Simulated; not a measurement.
# Geometry relaxation of WH3Cl2OF2

System: WH3Cl2OF2, multiplicity 2.
Method: UKS PBE/def2-SVP.

The input holds or restrains some coordinates. It belongs to a series of runs on one base structure; here: pulled along the bonds that form and break, towards end B. Figures and captions count atoms from 1; the log counts them from 0 in places.

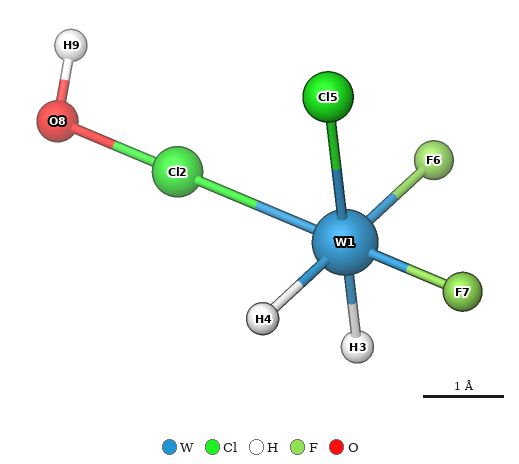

Figure 1. The structure as given in the input (ball-and-stick view, seen at an oblique angle; atoms are numbered from 1 in the order of the input). Sticks mark near contacts. Bond lengths as drawn: Cl–O 1.89 Å, Cl–W 2.39 to 2.64 Å, F–W 1.85 Å, H–O 1.01 Å and H–W 1.72 Å.

## The input
```yaml
crystal:
  periodic: [false, false, false]
  atoms:
    - { symbol: W, position_ang: [0.0, 0.0, 0.0] }
    - { symbol: Cl, position_ang: [0.0, 0.0, 2.64] }
    - { symbol: H, position_ang: [1.72, 0.0, 0.0] }
    - { symbol: H, position_ang: [0.0, 1.72, 0.0] }
    - { symbol: Cl, position_ang: [-2.39, 0.0, 0.0] }
    - { symbol: F, position_ang: [0.0, -1.85, 0.0] }
    - { symbol: F, position_ang: [0.0, 0.0, -1.85] }
    - { symbol: O, position_ang: [0.0, 0.0, 4.53] }
    - { symbol: H, position_ang: [-0.5144, -0.8011, 4.8671] }
magnetization:
  spin_polarized: true
  initial_magnetization: 1
basis:
  gaussian: { orbitals: def2-SVP }
hamiltonian:
  xc: pbe
relax:
  f_tol: 0.15
  max_steps: 25
  restrain:
    - { distance: [1, 7], at: 1.59, k: 30.0 }
    - { distance: [0, 1], at: 3.59, k: 30.0 }
```

Hardware: 4 threads of Arm Neoverse V2, 24 GiB of memory available, shared host.

Run as:
```bash
dft run input.yaml --threads 4 --pin off --max-ram 5120MiB --backend cpu --events-out ev --progress --plain --runs-dir out
```

## The program's output
```
The last accepted step is kept in [file] (removed where the run ends without a failure and the disk answers)
Engine: dft, aarch64-unknown-linux-gnu
Functional definition: PBE
  parameter kappa = 0.804
  parameter beta = 0.06672455060314922
  exchange = pbe_x(kappa = kappa, mu = beta*pi^2/3)
  correlation = pbe_c(beta = beta)
1310 factors; their error is unknown
mean field evaluation 1: about -34356.0478 eV, gradient 5.5e1 eV
mean field evaluation 2: about -33950.0013 eV, gradient 2.2e2 eV
mean field evaluation 4: about -34212.3010 eV, gradient 1.6e2 eV
mean field evaluation 8: about -34369.0545 eV, gradient 1.7e-1 eV
mean field evaluation 16: about -34369.0556 eV, gradient 2.2e-5 eV
mean field evaluation 32: about -34352.0216 eV, gradient 4.7e1 eV
mean field evaluation 64: about -34368.9868 eV, gradient 1.7e0 eV
mean field evaluation 96: about -34368.5567 eV, gradient 3.5e0 eV
mean field -34369.05559380 eV, -1263.0394968895 hartree, gradient 5.5e-6 eV, S^2 0.758115; 10 other end points of the search recorded, 0 dependent functions left out
the calculation of the forces begins
reference -34369.05566385 eV, -1263.0394994638 hartree; 39, 38 occupied and 86, 87 virtual orbitals, 1310 factors
relax step   1: F+E_penalty+E_count = -34369.05559380 eV  Δ(F+E_penalty+E_count) = +0.000e0 eV  max|allowed force component| = 3.341e0 eV/Å  E_restraint = 14.88750000 eV  max|allowed force component, restraints' pulls added| = 3.416e1 eV/Å  Δτ_max = 0.0000 Å  (393 SCF iters, accepted)
  distance Cl 1 - O 7 = 1.8900 Å
  distance W 0 - Cl 1 = 2.6400 Å
these checks for a lower state are left out or cut short: starts, cluster_reference, orbital_swaps, neighbouring_geometries, increment
1310 factors; their error is unknown
mean field evaluation 128: about -34369.1217 eV, gradient 7.4e-5 eV
mean field -34369.12171601 eV, -1263.0419268361 hartree, gradient 4.3e-6 eV, S^2 0.756585; 0 other end points of the search recorded, 0 dependent functions left out
[... from here on the field's lines of each further geometry are left out, up to the last ...]
relax step   2: F+E_penalty+E_count = -34369.12171601 eV  Δ(F+E_penalty+E_count) = -6.612e-2 eV  max|allowed force component| = 3.580e0 eV/Å  E_restraint = 5.45398840 eV  max|allowed force component, restraints' pulls added| = 2.159e1 eV/Å  Δτ_max = 0.1952 Å  (93 SCF iters, accepted)
relax step   3: F+E_penalty+E_count = -34369.24690487 eV  Δ(F+E_penalty+E_count) = -1.252e-1 eV  max|allowed force component| = 5.773e0 eV/Å  E_restraint = 0.67986432 eV  max|allowed force component, restraints' pulls added| = 6.041e0 eV/Å  Δτ_max = 0.1950 Å  (62 SCF iters, accepted)
relax step   4: F+E_penalty+E_count = -34370.27350807 eV  Δ(F+E_penalty+E_count) = -1.027e0 eV  max|allowed force component| = 3.202e0 eV/Å  E_restraint = 0.04483513 eV  max|allowed force component, restraints' pulls added| = 3.202e0 eV/Å  Δτ_max = 0.1947 Å  (46 SCF iters, accepted)
relax step   5: F+E_penalty+E_count = -34370.95318805 eV  Δ(F+E_penalty+E_count) = -6.797e-1 eV  max|allowed force component| = 1.700e0 eV/Å  E_restraint = 0.08558119 eV  max|allowed force component, restraints' pulls added| = 1.622e0 eV/Å  Δτ_max = 0.1946 Å  (47 SCF iters, accepted)
relax step   6: F+E_penalty+E_count = -34371.10348464 eV  Δ(F+E_penalty+E_count) = -1.503e-1 eV  max|allowed force component| = 1.485e0 eV/Å  E_restraint = 0.10097756 eV  max|allowed force component, restraints' pulls added| = 1.628e0 eV/Å  Δτ_max = 0.1901 Å  (40 SCF iters, accepted)
relax step   7: F+E_penalty+E_count = -34371.19158446 eV  Δ(F+E_penalty+E_count) = -8.810e-2 eV  max|allowed force component| = 7.838e-1 eV/Å  E_restraint = 0.17727824 eV  max|allowed force component, restraints' pulls added| = 2.324e0 eV/Å  Δτ_max = 0.1944 Å  (40 SCF iters, accepted)
relax step   8: F+E_penalty+E_count = -34371.17482605 eV  Δ(F+E_penalty+E_count) = +1.676e-2 eV  max|allowed force component| = 1.717e0 eV/Å  E_restraint = 0.05889651 eV  max|allowed force component, restraints' pulls added| = 2.712e-1 eV/Å  Δτ_max = 0.1799 Å  (40 SCF iters, accepted)
relax step   9: F+E_penalty+E_count = -34371.17921856 eV  Δ(F+E_penalty+E_count) = -4.393e-3 eV  max|allowed force component| = 1.719e0 eV/Å  E_restraint = 0.05932655 eV  max|allowed force component, restraints' pulls added| = 2.443e-1 eV/Å  Δτ_max = 0.0186 Å  (35 SCF iters, accepted)
relax step  10: F+E_penalty+E_count = -34371.18086544 eV  Δ(F+E_penalty+E_count) = -1.647e-3 eV  max|allowed force component| = 1.719e0 eV/Å  E_restraint = 0.06907803 eV  max|allowed force component, restraints' pulls added| = 1.083e0 eV/Å  Δτ_max = 0.1608 Å  (39 SCF iters, rejected (line search))
relax step  11: F+E_penalty+E_count = -34371.19162554 eV  Δ(F+E_penalty+E_count) = -1.241e-2 eV  max|allowed force component| = 1.668e0 eV/Å  E_restraint = 0.06091115 eV  max|allowed force component, restraints' pulls added| = 1.356e-1 eV/Å  Δτ_max = 0.0804 Å  (35 SCF iters, accepted)
relax step  12: F+E_penalty+E_count = -34371.19275416 eV  Δ(F+E_penalty+E_count) = -1.129e-3 eV  max|allowed force component| = 1.674e0 eV/Å  E_restraint = 0.06696200 eV  max|allowed force component, restraints' pulls added| = 8.483e-1 eV/Å  Δτ_max = 0.0997 Å  (40 SCF iters, rejected (line search))
the calculation of the forces begins
reference -34371.19632475 eV, -1263.1181673008 hartree; 39, 38 occupied and 86, 87 virtual orbitals, 1310 factors
relax step  13: F+E_penalty+E_count = -34371.19625928 eV  Δ(F+E_penalty+E_count) = -4.634e-3 eV  max|allowed force component| = 1.676e0 eV/Å  E_restraint = 0.06093216 eV  max|allowed force component, restraints' pulls added| = 9.471e-2 eV/Å  Δτ_max = 0.0479 Å  (36 SCF iters, accepted)
  distance Cl 1 - O 7 = 1.6537 Å
  distance W 0 - Cl 1 = 3.5883 Å
1310 factors; their error is unknown
mean field evaluation 256: about -34371.1963 eV, gradient 9.2e-5 eV
```

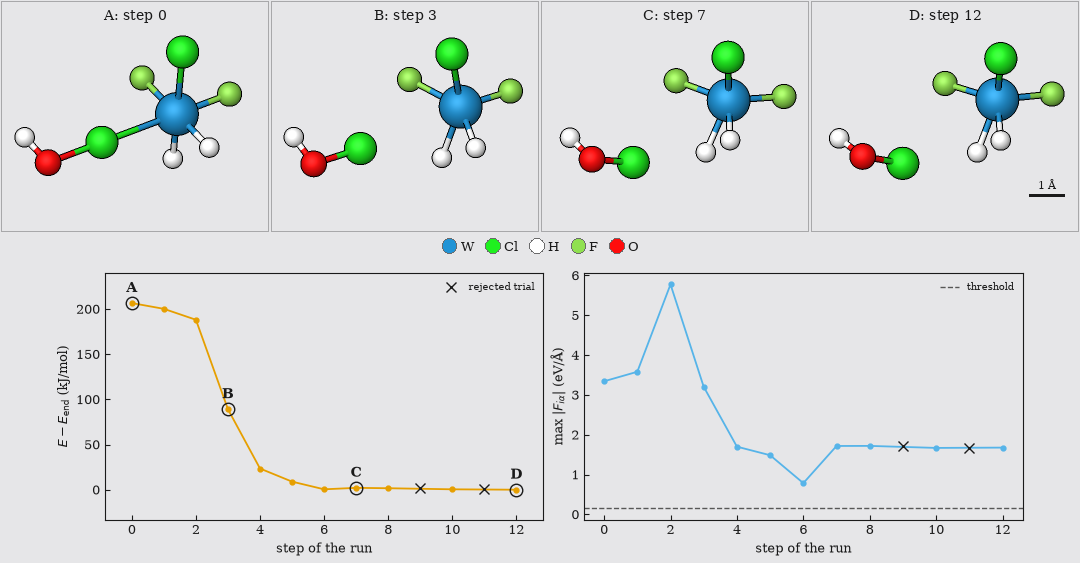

Figure 2. Frames of the restrained relaxation (ball-and-stick view, seen at a tilt) above the curves, on which the letters mark them (the first geometry is step 0 here and step 1 in the log).

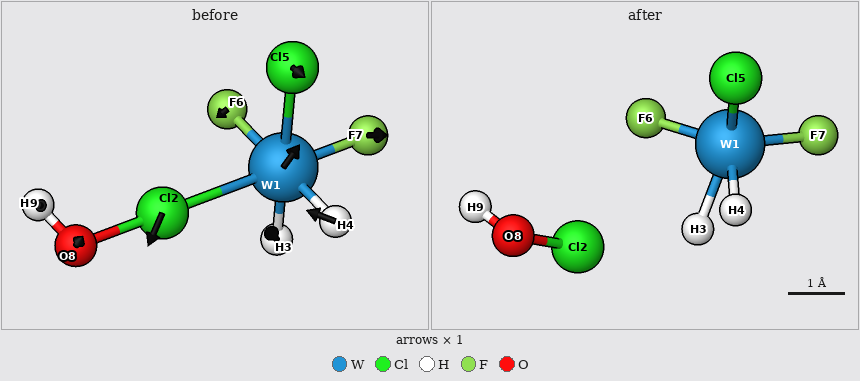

Figure 3. Before (left) and after (right) the restrained relaxation, at one scale (ball-and-stick view, seen at a tilt). The black arrows give the displacements, at true length. Over 12 geometry steps the energy falls by 206.5 kJ/mol. Largest force component: 3.3 eV/Å at the start, 1.7 eV/Å at the end. The line search rejected the trial steps at points 9, 11 (counted from 0) and went back. The atom that moves furthest after the best rigid fit is Cl2 (0.67 Å). By element the largest moves are Cl 0.67 Å, H 0.60 Å, W 0.56 Å, F 0.47 Å, O 0.30 Å. Among the contacts that change: W1–Cl2 2.640 → 3.588 Å, Cl2–O8 1.890 → 1.654 Å, W1–Cl5 2.390 → 2.301 Å, W1–F6 1.850 → 1.890 Å. Bonds break: W1–Cl2 (2.64 → 3.59 Å). Among the angles that change: H4–W1–F6 180.0° → 126.7°, H3–W1–Cl5 180.0° → 132.4°, H3–W1–H4 90.0° → 61.5°. (Atoms are counted from 1 in the order of the input.)

```
mean field -34371.19625928 eV, -1263.1181648949 hartree, gradient 2.5e-5 eV, S^2 0.753758; 2 other end points of the search recorded, 0 dependent functions left out
the calculation of the forces begins
reference -34371.19632475 eV, -1263.1181673008 hartree; 39, 38 occupied and 86, 87 virtual orbitals, 1310 factors
Total energy: -34371.19632475 eV, -1263.1181673008 hartree
Atom 0 at    -0.212848    -0.186320    -0.477025 Å, force     0.018028    -0.089910     0.045754 eV/Å
Atom 1 at     0.535910     0.145356     3.016543 Å, force     0.911244     0.087280    -1.676033 eV/Å
Atom 2 at     1.235186     0.151322     0.332803 Å, force     0.015163     0.035108     0.002529 eV/Å
Atom 3 at    -0.083433     1.267105     0.363649 Å, force     0.008120    -0.006497    -0.010877 eV/Å
Atom 4 at    -2.402231     0.371596    -0.040062 Å, force     0.011477     0.012085     0.004349 eV/Å
Atom 5 at     0.195521    -1.910704     0.179571 Å, force    -0.020738     0.078795    -0.021756 eV/Å
Atom 6 at     0.166183     0.040571    -2.286642 Å, force    -0.014325    -0.011965     0.059348 eV/Å
Atom 7 at    -0.282513     0.074063     4.451765 Å, force    -0.917152    -0.036564     1.573660 eV/Å
Atom 8 at    -0.336175    -0.884088     4.646499 Å, force    -0.011816    -0.068332     0.023026 eV/Å
Dipole moment:    -0.003933    -0.305262     0.090990 e Å
```

## Trajectory as extended XYZ (Å, eV, eV/Å), 13 frames, from step=1 to step=13
```
9
Properties=species:S:1:pos:R:3:forces:R:3 step=1 energy=-34369.05559
W     0.0000    0.0000    0.0000   -3.2943  -0.6759   0.7701
Cl    0.0000    0.0000    2.6400    0.8045   0.3856  -3.3411
H     1.7200    0.0000    0.0000    0.3577   0.4211   0.1605
H     0.0000    1.7200    0.0000    0.3822   0.6807   0.1772
Cl   -2.3900    0.0000    0.0000    0.4599   0.5453   0.2062
F     0.0000   -1.8500    0.0000    0.6606  -1.8605   0.3500
F     0.0000    0.0000   -1.8500    0.7837   0.5227  -0.0171
O     0.0000    0.0000    4.5300   -0.5485  -0.6056   2.3250
H    -0.5144   -0.8011    4.8671    0.3941   0.5865  -0.6308
9
Properties=species:S:1:pos:R:3:forces:R:3 step=2 energy=-34369.12172
W    -0.0380   -0.0114   -0.1693   -1.8031  -0.6795   0.9433
Cl    0.0126    0.0067    2.8347    0.2615  -0.0063  -0.2906
H     1.7205    0.0063    0.0001   -0.2717   0.5632   0.4515
H     0.0051    1.7280   -0.0007    0.4002   0.2145   0.9179
Cl   -2.3886    0.0081    0.0006    0.1418   0.6450   0.4480
F     0.0093   -1.8723    0.0001    0.6826  -1.0065   0.8184
F     0.0117    0.0057   -1.9109    0.5934   0.1405  -3.5802
O    -0.0024   -0.0002    4.5686   -0.1803  -0.1621   0.8881
H    -0.5147   -0.8021    4.8639    0.1756   0.2913  -0.5964
9
Properties=species:S:1:pos:R:3:forces:R:3 step=3 energy=-34369.24690
W    -0.0673   -0.0264   -0.3481   -0.1414   0.4262   3.0110
Cl    0.0194    0.0030    3.0296    0.2438   0.1943  -5.2136
H     1.7034    0.0230    0.0175   -0.9341   0.2039   0.5260
H     0.0152    1.7225    0.0371    0.1386  -0.7852   0.6875
Cl   -2.3891    0.0255    0.0156    0.3211   0.2035   0.4677
F     0.0263   -1.8811    0.0278    0.2194  -0.3683   0.9788
F     0.0224   -0.0006   -2.0353    0.3328   0.2795  -5.7733
O    -0.0005    0.0020    4.5918   -0.3460  -0.4205   5.2111
H    -0.5142   -0.7990    4.8512    0.1657   0.2666   0.1047
9
Properties=species:S:1:pos:R:3:forces:R:3 step=4 energy=-34370.27351
W    -0.0659   -0.0210   -0.4901   -0.1507  -0.6475   1.9782
Cl    0.0448    0.0311    3.0569    0.1953   0.1610  -2.6290
H     1.6348    0.0349    0.0624   -0.9365   0.1752   0.2407
H     0.0232    1.6603    0.0859    0.0779  -0.9222   0.2765
Cl   -2.3583    0.0356    0.0474    0.6257   0.1639   0.2366
F     0.0350   -1.8614    0.0798    0.0875   0.8860   0.3803
F     0.0317    0.0085   -2.2297    0.2405   0.3057  -3.2024
O    -0.0080   -0.0079    4.6819   -0.0410   0.0290   2.6426
H    -0.5217   -0.8112    4.8926   -0.0987  -0.1512   0.0766
9
Properties=species:S:1:pos:R:3:forces:R:3 step=5 energy=-34370.95319
W    -0.1019   -0.0709   -0.5820    0.3154  -0.4583   0.7611
Cl    0.0919    0.0687    3.0289    0.1981   0.1310  -1.5921
H     1.4662    0.0934    0.1402   -0.4743   0.0627   0.0854
H     0.0476    1.4821    0.1545   -0.0364  -0.4533   0.0734
Cl   -2.2877    0.0828    0.1165   -0.0083   0.1612   0.1245
F     0.0625   -1.8205    0.1648    0.0504   0.4870  -0.0070
F     0.0805    0.0590   -2.3753    0.0880   0.1547  -1.1225
O    -0.0169   -0.0039    4.6836   -0.0869  -0.0078   1.6998
H    -0.5265   -0.8218    4.8557   -0.0460  -0.0772  -0.0226
9
Properties=species:S:1:pos:R:3:forces:R:3 step=6 energy=-34371.10348
W    -0.1197   -0.1282   -0.6045   -0.0946   0.0460   0.9100
Cl    0.2250    0.1147    2.9850    0.3815   0.1357  -1.4006
H     1.3321    0.1278    0.2704   -0.1946  -0.0866  -0.1999
H     0.0208    1.3321    0.2571   -0.0534  -0.1692  -0.1243
Cl   -2.2774    0.1641    0.1562    0.1061   0.0347  -0.1830
F     0.1080   -1.8405    0.1748    0.0682   0.0952  -0.1560
F     0.1080    0.0919   -2.4220    0.0825   0.0349  -0.2943
O    -0.0633    0.0363    4.6264   -0.3774  -0.2428   1.4845
H    -0.5179   -0.8292    4.7437    0.0818   0.1520  -0.0365
9
Properties=species:S:1:pos:R:3:forces:R:3 step=7 energy=-34371.19158
W    -0.1492   -0.1397   -0.5663   -0.1254  -0.1231   0.3672
Cl    0.4186    0.1315    2.9921    0.4228   0.1283  -0.7838
H     1.2883    0.1023    0.3045   -0.0140   0.0327  -0.0679
H    -0.0123    1.2935    0.3157   -0.0115  -0.0205  -0.0787
Cl   -2.3147    0.2009    0.1386    0.0671   0.0432  -0.1500
F     0.1269   -1.8599    0.1758    0.0210   0.0608  -0.1673
F     0.1248    0.1028   -2.3914    0.0000  -0.0099   0.1231
O    -0.1958    0.0883    4.5725   -0.3205  -0.1340   0.6425
H    -0.4709   -0.8509    4.6456   -0.0395   0.0225   0.1149
9
Properties=species:S:1:pos:R:3:forces:R:3 step=8 energy=-34371.17483
W    -0.1825   -0.1713   -0.5133   -0.1824   0.0589   0.2130
Cl    0.5193    0.1386    2.9948    0.8318   0.0191  -1.7169
H     1.2352    0.1278    0.3677    0.0192  -0.0314  -0.0012
H    -0.0915    1.2504    0.3760    0.0214   0.0645   0.0422
Cl   -2.3819    0.2641   -0.0159   -0.0493   0.0533  -0.0348
F     0.0976   -1.9093    0.1548    0.1275  -0.1314   0.0355
F     0.2047    0.1136   -2.3036    0.0585  -0.0035  -0.2041
O    -0.2005    0.0994    4.4819   -0.8018   0.2267   1.6751
H    -0.3849   -0.8444    4.6447   -0.0249  -0.2563  -0.0087
9
Properties=species:S:1:pos:R:3:forces:R:3 step=9 energy=-34371.17922
W    -0.1891   -0.1732   -0.5111   -0.1501   0.0197   0.2123
Cl    0.5181    0.1385    2.9958    0.8261   0.0255  -1.7188
H     1.2252    0.1345    0.3689    0.0428  -0.0363  -0.0043
H    -0.0863    1.2489    0.3767   -0.0142   0.0692   0.0218
Cl   -2.3885    0.2781   -0.0261   -0.0365   0.0557  -0.0291
F     0.1120   -1.9089    0.1562    0.1049  -0.0998   0.0216
F     0.2043    0.1032   -2.3029    0.0501   0.0031  -0.1700
O    -0.1990    0.0965    4.4845   -0.8012   0.1915   1.6731
H    -0.3810   -0.8486    4.6452   -0.0220  -0.2285  -0.0066
9
Properties=species:S:1:pos:R:3:forces:R:3 step=10 energy=-34371.18087 accepted=F
W    -0.2331   -0.1960   -0.4806    0.1091  -0.0807   0.2150
Cl    0.5480    0.1393    3.0063    0.8801   0.1188  -1.6324
H     1.1882    0.1398    0.3729    0.0246   0.0537  -0.0591
H    -0.1197    1.2493    0.3779    0.0288  -0.0318  -0.0800
Cl   -2.4230    0.4232   -0.0862    0.0894  -0.0868  -0.0469
F     0.2150   -1.9169    0.1751   -0.1472   0.1759  -0.0973
F     0.2092    0.0360   -2.2781   -0.0677  -0.0084   0.1311
O    -0.2944    0.0856    4.4331   -0.8358  -1.1493   1.7186
H    -0.2746   -0.8915    4.6666   -0.0813   1.0087  -0.1490
9
Properties=species:S:1:pos:R:3:forces:R:3 step=11 energy=-34371.19163
W    -0.2030   -0.1797   -0.4926   -0.0591  -0.0202   0.1724
Cl    0.5413    0.1384    3.0037    0.9011   0.0510  -1.6681
H     1.2244    0.1398    0.3613    0.0331  -0.0093  -0.0177
H    -0.0841    1.2536    0.3791   -0.0101   0.0367  -0.0062
Cl   -2.3971    0.3271   -0.0288   -0.0125   0.0344  -0.0185
F     0.1514   -1.9131    0.1612    0.0483  -0.0270   0.0063
F     0.1893    0.0746   -2.2914    0.0161   0.0031  -0.0777
O    -0.2687    0.0918    4.4447   -0.9120  -0.0285   1.6053
H    -0.3378   -0.8638    4.6499   -0.0049  -0.0402   0.0043
9
Properties=species:S:1:pos:R:3:forces:R:3 step=12 energy=-34371.19275 accepted=F
W    -0.2193   -0.1891   -0.4701    0.0596  -0.0676   0.0881
Cl    0.5530    0.1396    3.0176    0.9595   0.1340  -1.6091
H     1.2297    0.1490    0.3387    0.0099   0.0310  -0.0248
H    -0.0832    1.2641    0.3711    0.0090  -0.0163  -0.0307
Cl   -2.4055    0.3987   -0.0429    0.0342  -0.0130  -0.0038
F     0.2031   -1.9151    0.1761   -0.0471   0.0963  -0.0264
F     0.1673    0.0339   -2.2792   -0.0305  -0.0094   0.0692
O    -0.3562    0.0725    4.4010   -0.8579  -0.9294   1.6740
H    -0.2733   -0.8848    4.6747   -0.1367   0.7744  -0.1365
9
Properties=species:S:1:pos:R:3:forces:R:3 step=13 energy=-34371.19626
W    -0.2128   -0.1863   -0.4770    0.0180  -0.0899   0.0458
Cl    0.5359    0.1454    3.0165    0.9112   0.0873  -1.6760
H     1.2352    0.1513    0.3328    0.0152   0.0351   0.0025
H    -0.0834    1.2671    0.3636    0.0081  -0.0065  -0.0109
Cl   -2.4022    0.3716   -0.0401    0.0115   0.0121   0.0043
F     0.1955   -1.9107    0.1796   -0.0207   0.0788  -0.0218
F     0.1662    0.0406   -2.2866   -0.0143  -0.0120   0.0593
O    -0.2825    0.0741    4.4518   -0.9172  -0.0366   1.5737
H    -0.3362   -0.8841    4.6465   -0.0118  -0.0683   0.0230
```

## Summary

| quantity | value |
| --- | --- |
| outcome | converged under the restraints of the input |
| total energy | −34371.1963 eV |
| mean-field energy | −34371.1963 eV |
| ⟨S²⟩ | 0.754 |
| largest force (length of the vector) at the end, held atoms and coordinates included | 1.910 eV/Å |
| wall time | 44 s (CPU time 2.8 min) |
| peak memory | 0.28 GiB |
